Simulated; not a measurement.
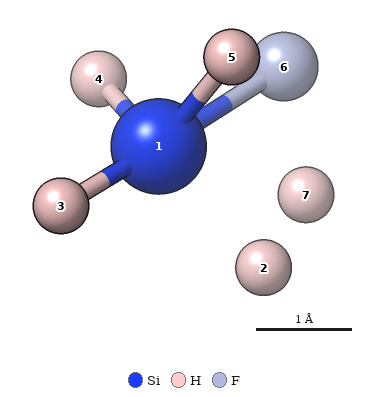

The starting structure (ball-and-stick view, seen at a tilt; atoms are numbered from 1 in the order of the input). Bond lengths as drawn: F–Si 1.89 Å and H–Si 1.46 Å.

Geometry relaxation of SiH5F

- system: SiH5F
- method: RKS B3LYP-D4/def2-SVP

The input holds or restrains some coordinates. It belongs to a series of runs on one base structure; here: pulled along the bonds that form and break, towards end A. Figures and captions count atoms from 1; the log counts them from 0 in places.

## Log
```
The last accepted step is kept in [file] (removed where the run ends without a failure and the disk answers)
Engine: dft, aarch64-unknown-linux-gnu
Functional definition: B3LYP
  parameter a0 = 0.2
  parameter ax = 0.72
  parameter ac = 0.81
  exchange = (1 - a0 - ax)*slater_x + ax*b88_x + a0*exact_x
  correlation = (1 - ac)*vwn_rpa_c + ac*lyp_c
592 factors; integrals over basis functions are off by at most 5.0e-4 eV
mean field evaluation 1: about -10666.4615 eV, gradient 3.4e1 eV
mean field evaluation 2: about -10658.5956 eV, gradient 7.7e1 eV
mean field evaluation 4: about -10668.5895 eV, gradient 8.4e-1 eV
mean field evaluation 8: about -10668.5919 eV, gradient 7.2e-3 eV
mean field -10668.59194397 eV, -392.0635225096 hartree, gradient 3.7e-5 eV, S^2 0.000000; 0 other end points of the search recorded, 0 dependent functions left out
the calculation of the forces begins
reference -10668.59215052 eV, -392.0635301001 hartree; 14, 14 occupied and 43, 43 virtual orbitals, 592 factors
relax step   1: F+E_penalty+E_count = -10668.72475506 eV  Δ(F+E_penalty+E_count) = +0.000e0 eV  max|allowed force component| = 3.078e0 eV/Å  E_restraint = 28.62225421 eV  max|allowed force component, restraints' pulls added| = 3.428e1 eV/Å  Δτ_max = 0.0000 Å  (23 SCF iters, accepted)
  distance Si 0 - F 5 = 1.8900 Å
  distance H 6 - H 1 = 0.9805 Å
  distance Si 0 - H 1 = 1.8100 Å
  distance H 6 - F 5 = 1.3697 Å
these checks for a lower state are left out or cut short: starts, cluster_reference, orbital_swaps, neighbouring_geometries, increment
592 factors; integrals over basis functions are off by at most 4.7e-4 eV
mean field evaluation 16: about -10669.4063 eV, gradient 1.3e0 eV
mean field -10669.41291705 eV, -392.0936927138 hartree, gradient 2.5e-5 eV, S^2 0.000000; 0 other end points of the search recorded, 0 dependent functions left out
the calculation of the forces begins
reference -10669.41312518 eV, -392.0937003625 hartree; 14, 14 occupied and 43, 43 virtual orbitals, 592 factors
relax step   2: F+E_penalty+E_count = -10669.53394353 eV  Δ(F+E_penalty+E_count) = -8.092e-1 eV  max|allowed force component| = 4.448e0 eV/Å  E_restraint = 13.51958711 eV  max|allowed force component, restraints' pulls added| = 2.382e1 eV/Å  Δτ_max = 0.1930 Å  (27 SCF iters, accepted)
  distance Si 0 - F 5 = 2.1120 Å
  distance H 6 - H 1 = 1.3094 Å
  distance Si 0 - H 1 = 1.7235 Å
  distance H 6 - F 5 = 1.1829 Å
these checks for a lower state are left out or cut short: starts, cluster_reference, orbital_swaps, neighbouring_geometries, increment
592 factors; integrals over basis functions are off by at most 8.9e-4 eV
mean field -10670.36499667 eV, -392.1286809943 hartree, gradient 1.8e-5 eV, S^2 0.000000; 0 other end points of the search recorded, 0 dependent functions left out
the calculation of the forces begins
reference -10670.36520251 eV, -392.1286885589 hartree; 14, 14 occupied and 43, 43 virtual orbitals, 592 factors
relax step   3: F+E_penalty+E_count = -10670.48195052 eV  Δ(F+E_penalty+E_count) = -9.480e-1 eV  max|allowed force component| = 4.484e0 eV/Å  E_restraint = 4.16363977 eV  max|allowed force component, restraints' pulls added| = 1.109e1 eV/Å  Δτ_max = 0.1948 Å  (27 SCF iters, accepted)
  distance Si 0 - F 5 = 2.3681 Å
  distance H 6 - H 1 = 1.5965 Å
  distance Si 0 - H 1 = 1.6203 Å
  distance H 6 - F 5 = 0.9866 Å
these checks for a lower state are left out or cut short: starts, cluster_reference, orbital_swaps, neighbouring_geometries, increment
592 factors; integrals over basis functions are off by at most 9.9e-4 eV
mean field evaluation 32: about -10670.9567 eV, gradient 5.3e-4 eV
mean field -10670.95666645 eV, -392.1504244579 hartree, gradient 9.0e-6 eV, S^2 0.000000; 0 other end points of the search recorded, 0 dependent functions left out
the calculation of the forces begins
reference -10670.95686925 eV, -392.1504319107 hartree; 14, 14 occupied and 43, 43 virtual orbitals, 592 factors
relax step   4: F+E_penalty+E_count = -10671.07054938 eV  Δ(F+E_penalty+E_count) = -5.886e-1 eV  max|allowed force component| = 3.311e0 eV/Å  E_restraint = 0.58483350 eV  max|allowed force component, restraints' pulls added| = 6.464e0 eV/Å  Δτ_max = 0.1950 Å  (25 SCF iters, accepted)
  distance Si 0 - F 5 = 2.6109 Å
  distance H 6 - H 1 = 1.8001 Å
  distance Si 0 - H 1 = 1.5174 Å
  distance H 6 - F 5 = 0.9143 Å
these checks for a lower state are left out or cut short: starts, cluster_reference, orbital_swaps, neighbouring_geometries, increment
592 factors; integrals over basis functions are off by at most 1.0e-3 eV
mean field -10671.37175110 eV, -392.1656785373 hartree, gradient 1.3e-5 eV, S^2 0.000000; 0 other end points of the search recorded, 0 dependent functions left out
the calculation of the forces begins
reference -10671.37195144 eV, -392.1656858999 hartree; 14, 14 occupied and 43, 43 virtual orbitals, 592 factors
relax step   5: F+E_penalty+E_count = -10671.48271926 eV  Δ(F+E_penalty+E_count) = -4.122e-1 eV  max|allowed force component| = 7.491e-1 eV/Å  E_restraint = 0.00860516 eV  max|allowed force component, restraints' pulls added| = 9.901e-1 eV/Å  Δτ_max = 0.1911 Å  (26 SCF iters, accepted)
  distance Si 0 - F 5 = 2.7835 Å
  distance H 6 - H 1 = 1.8734 Å
  distance Si 0 - H 1 = 1.4786 Å
  distance H 6 - F 5 = 0.9174 Å
these checks for a lower state are left out or cut short: starts, cluster_reference, orbital_swaps, neighbouring_geometries, increment
592 factors; integrals over basis functions are off by at most 9.9e-4 eV
mean field -10671.41918437 eV, -392.1674216780 hartree, gradient 7.1e-5 eV, S^2 0.000000; 0 other end points of the search recorded, 0 dependent functions left out
the calculation of the forces begins
reference -10671.41938580 eV, -392.1674290801 hartree; 14, 14 occupied and 43, 43 virtual orbitals, 592 factors
relax step   6: F+E_penalty+E_count = -10671.52887504 eV  Δ(F+E_penalty+E_count) = -4.616e-2 eV  max|allowed force component| = 5.315e-1 eV/Å  E_restraint = 0.00626345 eV  max|allowed force component, restraints' pulls added| = 2.958e-1 eV/Å  Δτ_max = 0.1657 Å  (22 SCF iters, accepted)
  distance Si 0 - F 5 = 2.7982 Å
  distance H 6 - H 1 = 1.8585 Å
  distance Si 0 - H 1 = 1.4763 Å
  distance H 6 - F 5 = 0.9291 Å
these checks for a lower state are left out or cut short: starts, cluster_reference, orbital_swaps, neighbouring_geometries, increment
592 factors; integrals over basis functions are off by at most 9.9e-4 eV
mean field -10671.41827551 eV, -392.1673882780 hartree, gradient 1.9e-5 eV, S^2 0.000000; 0 other end points of the search recorded, 0 dependent functions left out
the calculation of the forces begins
reference -10671.41847667 eV, -392.1673956703 hartree; 14, 14 occupied and 43, 43 virtual orbitals, 592 factors
relax step   7: F+E_penalty+E_count = -10671.52809903 eV  Δ(F+E_penalty+E_count) = +7.760e-4 eV  max|allowed force component| = 5.431e-1 eV/Å  E_restraint = 0.00436278 eV  max|allowed force component, restraints' pulls added| = 1.026e-1 eV/Å  Δτ_max = 0.0195 Å  (22 SCF iters, accepted)
  distance Si 0 - F 5 = 2.7978 Å
  distance H 6 - H 1 = 1.8620 Å
  distance Si 0 - H 1 = 1.4742 Å
  distance H 6 - F 5 = 0.9248 Å
592 factors; integrals over basis functions are off by at most 9.9e-4 eV
mean field evaluation 64: about -10671.4183 eV, gradient 1.6e-3 eV
```

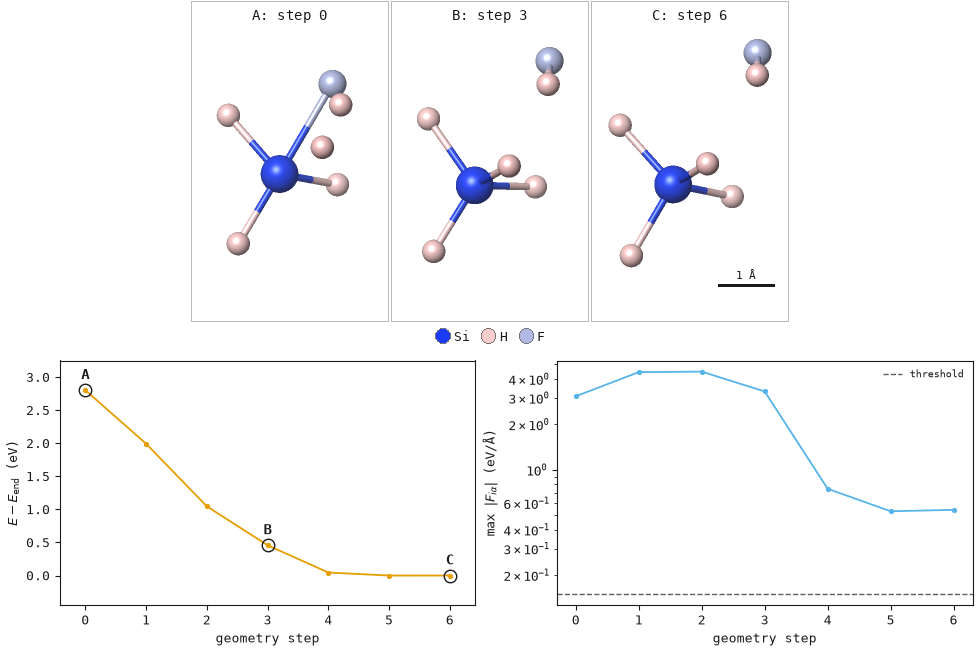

Frames of the restrained relaxation (ball-and-stick view, seen at an oblique angle) above the curves, on which the letters mark them (the first geometry is step 0 here and step 1 in the log).

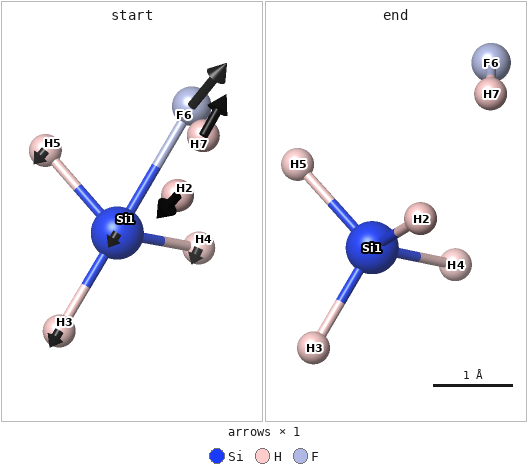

Before (left) and after (right) the restrained relaxation, at one scale (ball-and-stick view, seen at an oblique angle). The black arrows give the displacements, at true length. The largest move after the best rigid fit is that of F6, 0.79 Å. Largest moves by element: F 0.79 Å, H 0.63 Å, Si 0.22 Å. Among the contacts that change: Si1–F6 1.890 → 2.798 Å, F6–H7 1.370 → 0.925 Å, Si1–H2 1.810 → 1.474 Å, Si1–H3 1.460 → 1.491 Å. New bonds form: F6–H7 (1.37 → 0.92 Å). Bonds break: Si1–F6 (1.89 → 2.80 Å). The energy falls by 2.803 eV in 6 geometry steps. Largest force component: 3.1 eV/Å at the start, 0.54 eV/Å at the end. (Atoms are counted from 1 in the order of the input.)

```
mean field -10671.41827551 eV, -392.1673882780 hartree, gradient 1.9e-5 eV, S^2 0.000000; 1 other end points of the search recorded, 0 dependent functions left out
the calculation of the forces begins
reference -10671.41847667 eV, -392.1673956703 hartree; 14, 14 occupied and 43, 43 virtual orbitals, 592 factors
Total energy: -10671.52830018 eV, -392.1714316099 hartree
Atom 0 at     0.214334     0.000000    -0.070623 Å, force     0.112591    -0.000017    -0.543069 eV/Å
Atom 1 at     0.195781    -0.000004     1.403500 Å, force     0.082725     0.000006     0.421055 eV/Å
Atom 2 at     1.643408    -0.000002    -0.497531 Å, force     0.017703     0.000004     0.008519 eV/Å
Atom 3 at    -0.451088     1.225296    -0.583385 Å, force     0.028132     0.013447    -0.000963 eV/Å
Atom 4 at    -0.451094    -1.225290    -0.583390 Å, force     0.028140    -0.013441    -0.000967 eV/Å
Atom 5 at    -2.294333    -0.000021     1.168034 Å, force    -0.387199    -0.000002    -0.049628 eV/Å
Atom 6 at    -1.622708     0.000021     1.803796 Å, force     0.117910     0.000004     0.165053 eV/Å
Dipole moment:     0.188383     0.000014     0.216289 e Å
```

## Trajectory as extended XYZ (Å, eV, eV/Å), 7 frames, from step=1 to step=7
```
7
Properties=species:S:1:pos:R:3:forces:R:3 step=1 energy=-10668.72475
Si    0.0000    0.0000    0.0000   -2.5363   0.0000  -0.7784
H     0.0000    0.0000    1.8100    0.3202   0.0000  -0.2299
H     1.3768    0.0000   -0.4862    1.0977   0.0000   0.8990
H    -0.6877    1.1914   -0.4862    1.1568   1.1752  -0.7116
H    -0.6877   -1.1914   -0.4862    1.1568  -1.1752  -0.7116
F    -1.7936    0.0000    0.5960   -1.1878   0.0000   3.0776
H    -0.9735    0.0000    1.6930   -0.0073   0.0000  -1.5452
7
Properties=species:S:1:pos:R:3:forces:R:3 step=2 energy=-10669.53394
Si    0.0825    0.0000    0.0221   -2.3843   0.0000   0.2510
H     0.1518    0.0000    1.7442    0.0037   0.0000  -1.4914
H     1.4025    0.0000   -0.4808    1.8470   0.0000  -0.0294
H    -0.6689    1.1944   -0.4886    1.0519   0.2585  -0.0735
H    -0.6689   -1.1944   -0.4886    1.0519  -0.2585  -0.0735
F    -1.9132    0.0000    0.7134    0.7333   0.0000   4.4479
H    -1.1516    0.0000    1.6186   -2.3035   0.0000  -3.0311
7
Properties=species:S:1:pos:R:3:forces:R:3 step=3 energy=-10670.48195
Si    0.2043    0.0000    0.0394   -4.4843   0.0000   0.6823
H     0.2575    0.0000    1.6588    0.1551   0.0000  -1.4732
H     1.4407    0.0000   -0.4942    3.3784   0.0000  -1.0599
H    -0.6552    1.1865   -0.4822    1.2600  -0.4043   0.3593
H    -0.6552   -1.1865   -0.4822    1.2600   0.4043   0.3593
F    -2.0221    0.0000    0.8461    0.2441   0.0000   2.4282
H    -1.3356    0.0000    1.5547   -1.8134   0.0000  -1.2960
7
Properties=species:S:1:pos:R:3:forces:R:3 step=4 energy=-10671.07055
Si    0.2629    0.0000    0.0367   -3.3113   0.0000  -0.4020
H     0.3240    0.0000    1.5529    0.0563   0.0000  -0.3285
H     1.5345    0.0000   -0.5296    2.0213   0.0000  -0.6851
H    -0.6164    1.1679   -0.4656    1.0343  -0.3308   0.3716
H    -0.6164   -1.1679   -0.4656    1.0343   0.3308   0.3716
F    -2.1782    0.0000    0.9629   -1.3085   0.0000  -0.1705
H    -1.4761    0.0000    1.5485    0.4736   0.0000   0.8429
7
Properties=species:S:1:pos:R:3:forces:R:3 step=5 energy=-10671.48272
Si    0.2222    0.0000   -0.0486    0.3772   0.0000  -0.1990
H     0.2759    0.0000    1.4290    0.0571   0.0000   0.4154
H     1.6228    0.0000   -0.5553    0.0103   0.0000  -0.0072
H    -0.4938    1.2051   -0.4664   -0.0809   0.3916  -0.2367
H    -0.4938   -1.2051   -0.4664   -0.0809  -0.3916  -0.2367
F    -2.3148    0.0000    1.0966   -0.7491   0.0000  -0.2841
H    -1.5842    0.0000    1.6515    0.4663   0.0000   0.5483
7
Properties=species:S:1:pos:R:3:forces:R:3 step=6 energy=-10671.52887
Si    0.2005    0.0000   -0.0751    0.3761   0.0000  -0.5315
H     0.1924    0.0000    1.4011    0.0294   0.0000   0.3819
H     1.6419    0.0000   -0.4874   -0.0980   0.0000   0.0232
H    -0.4402    1.2354   -0.5960   -0.0269  -0.0268   0.0123
H    -0.4402   -1.2354   -0.5960   -0.0269   0.0268   0.0123
F    -2.3002    0.0000    1.1805   -0.2012   0.0000   0.1016
H    -1.6199    0.0000    1.8132   -0.0525   0.0000   0.0002
7
Properties=species:S:1:pos:R:3:forces:R:3 step=7 energy=-10671.52810
Si    0.2143    0.0000   -0.0706    0.1126   0.0000  -0.5431
H     0.1958    0.0000    1.4035    0.0827   0.0000   0.4211
H     1.6434    0.0000   -0.4975    0.0177   0.0000   0.0085
H    -0.4511    1.2253   -0.5834    0.0281   0.0134  -0.0010
H    -0.4511   -1.2253   -0.5834    0.0281  -0.0134  -0.0010
F    -2.2943    0.0000    1.1680   -0.3872   0.0000  -0.0496
H    -1.6227    0.0000    1.8038    0.1179   0.0000   0.1651
```

This output came from the following input.

## Input
```yaml
crystal:
  periodic: [false, false, false]
  atoms:
    - { symbol: Si, position_ang: [0.0, 0.0, 0.0] }
    - { symbol: H, position_ang: [0.0, 0.0, 1.81] }
    - { symbol: H, position_ang: [1.3768, 0.0, -0.4862] }
    - { symbol: H, position_ang: [-0.6877, 1.1914, -0.4862] }
    - { symbol: H, position_ang: [-0.6877, -1.1914, -0.4862] }
    - { symbol: F, position_ang: [-1.7936, 0.0, 0.596] }
    - { symbol: H, position_ang: [-0.9735, 0.0, 1.693] }
basis:
  gaussian: { orbitals: def2-SVP }
hamiltonian:
  xc: b3lyp
  dispersion: d4
relax:
  f_tol: 0.15
  max_steps: 25
  restrain:
    - { distance: [0, 5], at: 2.79, k: 30.0 }
    - { distance: [6, 1], at: 1.86, k: 30.0 }
    - { distance: [0, 1], at: 1.46, k: 30.0 }
    - { distance: [6, 5], at: 0.92, k: 30.0 }
```

Launch command:
```bash
dft run input.yaml --threads 1 --pin off --max-ram 2048MiB --backend cpu --events-out ev --progress --plain --runs-dir out
```

## Summary

| quantity | value |
| --- | --- |
| outcome | converged under the restraints of the input |
| total energy | −10671.5283 eV |
| mean-field energy | −10671.4185 eV |
| largest force (length of the vector) at the end, held atoms and coordinates included | 0.555 eV/Å |
| hardware | 1 thread of Arm Neoverse V1, 24 GiB of memory available, shared host |
| wall time | 10 s |
| peak memory | 0.11 GiB |
